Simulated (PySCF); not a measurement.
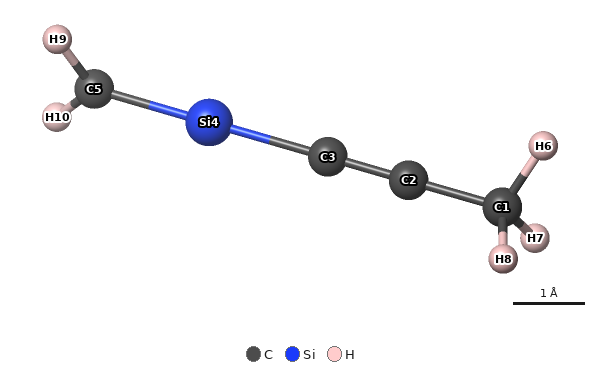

*The input geometry (ball-and-stick view, seen at a tilt; atoms are numbered from 1 in the order of the input).*

# Geometry relaxation, with input and output: C$_{4}$H$_{5}$Si (charge +1)

The run: geometry relaxation of C$_{4}$H$_{5}$Si, charge +1, SMILES C=[Si+]C#CC. Method and program: PBE0-D3(BJ)/def2-SVP geometry optimisation, gas phase (PySCF 2.14.0).

### The input
```
{"job": {"xc": "PBE0", "basis": "def2-SVP", "d3": "d3bj", "grid": 1, "kind": "geom"}, "charge": 1, "multiplicity": 1}
C      3.883098    -0.418243    -0.091318
C      2.575227     0.117992    -0.016846
C      1.446873     0.581161     0.041678
Si    -0.208699     1.262441     0.135569
C     -1.810599     1.927862     0.226790
H      4.567514     0.323873    -0.505849
H      3.888483    -1.300111    -0.734344
H      4.229676    -0.704197     0.903081
H     -1.974541     2.942965     0.563401
H     -2.680310     1.342054    -0.039826
```

The first line tells a small driver script what to run in PySCF; the rest is the geometry in Å.

Launch command:
```bash
OMP_NUM_THREADS=1 python <driver script> task.json out
```

### What the program printed
```
step   0  E = -443.97972457  max force = 0.056069
step   1  E = -443.98620915  max force = 0.012846
step   2  E = -443.98682029  max force = 0.002399
step   3  E = -443.98689311  max force = 0.001848
step   4  E = -443.98693812  max force = 0.001347
step   5  E = -443.98697034  max force = 0.000854
step   6  E = -443.98698733  max force = 0.000470
step   7  E = -443.98699639  max force = 0.000348
optimisation converged
```

### Trajectory as extended XYZ (Å, eV, eV/Å), 8 frames, from step=0 to step=7
```
10
Properties=species:S:1:pos:R:3:forces:R:3 step=0 energy=-12081.30367
C     3.8831   -0.4182   -0.0913    0.1299  -0.0099   0.1415
C     2.5752    0.1180   -0.0169    0.2419  -0.1132  -0.0644
C     1.4469    0.5812    0.0417   -2.8832   1.1875   0.1656
Si   -0.2087    1.2624    0.1356    0.0230  -0.0045   0.0072
C    -1.8106    1.9279    0.2268    2.2258  -0.9302  -0.1291
H     4.5675    0.3239   -0.5059    0.2703   0.2406  -0.1952
H     3.8885   -1.3001   -0.7343    0.0212  -0.3205  -0.2663
H     4.2297   -0.7042    0.9031    0.1602  -0.1333   0.3354
H    -1.9745    2.9430    0.5634    0.1264   0.5522   0.1949
H    -2.6803    1.3420   -0.0398   -0.3154  -0.4688  -0.1895
10
Properties=species:S:1:pos:R:3:forces:R:3 step=1 energy=-12081.48013
C     3.8512   -0.4113   -0.0553    0.0696  -0.0344   0.0988
C     2.5303    0.1072    0.0879   -0.1443   0.0597  -0.0043
C     1.3893    0.5585    0.2000   -0.4901   0.2568  -0.1218
Si   -0.2070    1.2321    0.2207   -0.1858   0.0420   0.0214
C    -1.7431    1.9367    0.0925    0.6606  -0.2709   0.0854
H     4.5129    0.3541   -0.4931    0.0046   0.0031  -0.0483
H     3.8364   -1.2889   -0.7234   -0.0008   0.0015  -0.0437
H     4.2568   -0.7199    0.9206    0.0160  -0.0201   0.0434
H    -1.8939    2.9724    0.4253    0.0162  -0.0356  -0.0246
H    -2.6156    1.3347   -0.1929    0.0540  -0.0022  -0.0064
10
Properties=species:S:1:pos:R:3:forces:R:3 step=2 energy=-12081.49676
C     3.8374   -0.4066   -0.0503    0.0071   0.0005   0.0500
C     2.5154    0.1207    0.0717    0.0484  -0.0338   0.0375
C     1.3752    0.5742    0.1766    0.1234  -0.0163  -0.1070
Si   -0.2019    1.2324    0.2159   -0.0228  -0.0176   0.0635
C    -1.7165    1.9243    0.1020   -0.0855   0.0490   0.0098
H     4.5071    0.3519   -0.4897   -0.0007  -0.0036  -0.0186
H     3.8245   -1.2851   -0.7186   -0.0020   0.0038  -0.0156
H     4.2317   -0.7139    0.9322   -0.0154   0.0023  -0.0038
H    -1.8725    2.9594    0.4303   -0.0331  -0.0057  -0.0133
H    -2.5832    1.3181   -0.1879   -0.0193   0.0215  -0.0026
10
Properties=species:S:1:pos:R:3:forces:R:3 step=3 energy=-12081.49874
C     3.8413   -0.4089   -0.0486    0.0066   0.0037   0.0150
C     2.5204    0.1233    0.0619   -0.0027  -0.0164   0.0524
C     1.3804    0.5795    0.1604    0.0200   0.0195  -0.0950
Si   -0.2018    1.2359    0.2120    0.0102  -0.0058   0.0493
C    -1.7213    1.9260    0.1094   -0.0172   0.0035  -0.0094
H     4.5168    0.3449   -0.4876   -0.0001  -0.0039  -0.0066
H     3.8293   -1.2886   -0.7156    0.0000   0.0019  -0.0046
H     4.2264   -0.7146    0.9380   -0.0085   0.0012  -0.0046
H    -1.8884    2.9600    0.4346    0.0028  -0.0019   0.0036
H    -2.5860    1.3180   -0.1824   -0.0111  -0.0018   0.0000
10
Properties=species:S:1:pos:R:3:forces:R:3 step=4 energy=-12081.49996
C     3.8437   -0.4098   -0.0460   -0.0006   0.0060  -0.0229
C     2.5243    0.1292    0.0475   -0.0186  -0.0089   0.0568
C     1.3849    0.5895    0.1341   -0.0217   0.0305  -0.0693
Si   -0.2006    1.2401    0.2047    0.0140  -0.0079   0.0291
C    -1.7256    1.9233    0.1176    0.0108  -0.0159  -0.0280
H     4.5278    0.3372   -0.4835   -0.0003   0.0000   0.0056
H     3.8337   -1.2917   -0.7103    0.0003  -0.0013   0.0059
H     4.2151   -0.7127    0.9463    0.0026  -0.0013  -0.0008
H    -1.8954    2.9561    0.4445    0.0082   0.0039   0.0141
H    -2.5908    1.3144   -0.1726    0.0054  -0.0050   0.0095
10
Properties=species:S:1:pos:R:3:forces:R:3 step=5 energy=-12081.50084
C     3.8449   -0.4090   -0.0440   -0.0055   0.0047  -0.0378
C     2.5270    0.1360    0.0333   -0.0116  -0.0082   0.0439
C     1.3885    0.6009    0.1041   -0.0247   0.0242  -0.0370
Si   -0.1990    1.2434    0.1956    0.0014  -0.0091   0.0145
C    -1.7287    1.9185    0.1245    0.0191  -0.0025  -0.0314
H     4.5373    0.3318   -0.4790   -0.0003   0.0047   0.0108
H     3.8374   -1.2938   -0.7047   -0.0008  -0.0028   0.0094
H     4.2037   -0.7093    0.9536    0.0090  -0.0014   0.0014
H    -1.8993    2.9493    0.4582    0.0062  -0.0007   0.0145
H    -2.5946    1.3078   -0.1593    0.0072  -0.0088   0.0117
10
Properties=species:S:1:pos:R:3:forces:R:3 step=6 energy=-12081.50130
C     3.8454   -0.4069   -0.0440   -0.0039   0.0012  -0.0241
C     2.5277    0.1394    0.0270   -0.0039  -0.0055   0.0214
C     1.3897    0.6068    0.0864   -0.0104   0.0126  -0.0158
Si   -0.1987    1.2436    0.1905   -0.0026  -0.0128   0.0126
C    -1.7301    1.9146    0.1268    0.0107   0.0106  -0.0236
H     4.5403    0.3327   -0.4770   -0.0004   0.0052   0.0068
H     3.8397   -1.2933   -0.7025   -0.0009  -0.0013   0.0053
H     4.2002   -0.7058    0.9555    0.0076   0.0000   0.0008
H    -1.9001    2.9429    0.4687    0.0002  -0.0029   0.0086
H    -2.5968    1.3015   -0.1492    0.0036  -0.0070   0.0081
10
Properties=species:S:1:pos:R:3:forces:R:3 step=7 energy=-12081.50155
C     3.8461   -0.4037   -0.0457   -0.0003  -0.0013  -0.0017
C     2.5274    0.1402    0.0262    0.0028  -0.0019  -0.0008
C     1.3893    0.6080    0.0794    0.0039   0.0018  -0.0043
Si   -0.1997    1.2406    0.1905   -0.0061  -0.0118   0.0179
C    -1.7308    1.9116    0.1265    0.0017   0.0144  -0.0138
H     4.5390    0.3381   -0.4777   -0.0004   0.0027  -0.0002
H     3.8416   -1.2905   -0.7035    0.0000   0.0012  -0.0010
H     4.2030   -0.7023    0.9533    0.0025   0.0015  -0.0006
H    -1.9007    2.9375    0.4757   -0.0033  -0.0031   0.0019
H    -2.5979    1.2960   -0.1424   -0.0008  -0.0034   0.0026
```

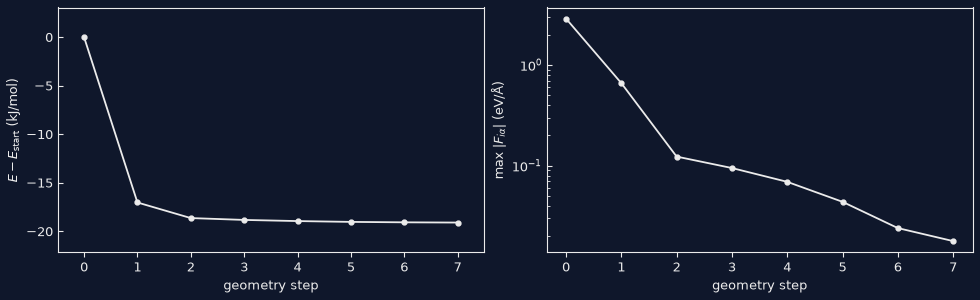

*Progress of the relaxation, step by step (steps are counted from 0).*

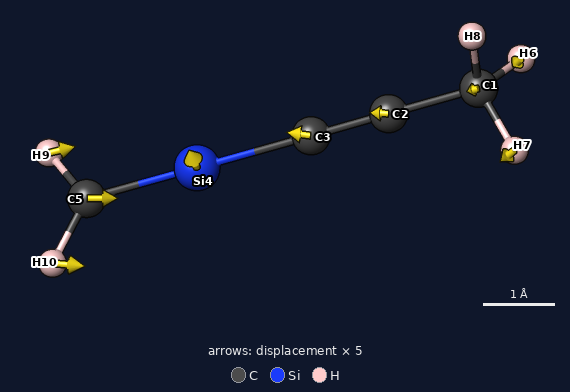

*The starting structure with the displacements as yellow arrows, magnified 5 times (ball-and-stick view, seen at a tilt). The two geometries are laid on each other by the best rigid fit.*

After 7 geometry steps the energy has fallen by 19.1 kJ/mol. The largest force component goes from 2.9 to 0.018 eV/Å. H10 moves most after the best rigid fit: 0.10 Å. Largest moves by element: H 0.10 Å, C 0.09 Å, Si 0.09 Å. Among the contacts that change: C3–Si4 1.793 → 1.714 Å, Si4–C5 1.737 → 1.673 Å, C5–H10 1.082 → 1.097 Å, C1–C2 1.415 → 1.428 Å. Among the angles that change: C3–Si4–C5 179.8° → 173.8°. (Atoms are counted from 1 in the order of the input.)

### Results in brief

```tsv
quantity	value
outcome	converged
total energy	−443.986996 hartree
point group	C1
hardware	1 CPU thread, shared host
wall time	29 s
peak memory	0.47 GiB
```

Hardware used: one thread of Intel Xeon Platinum 8259CL. The machine was shared with other jobs.
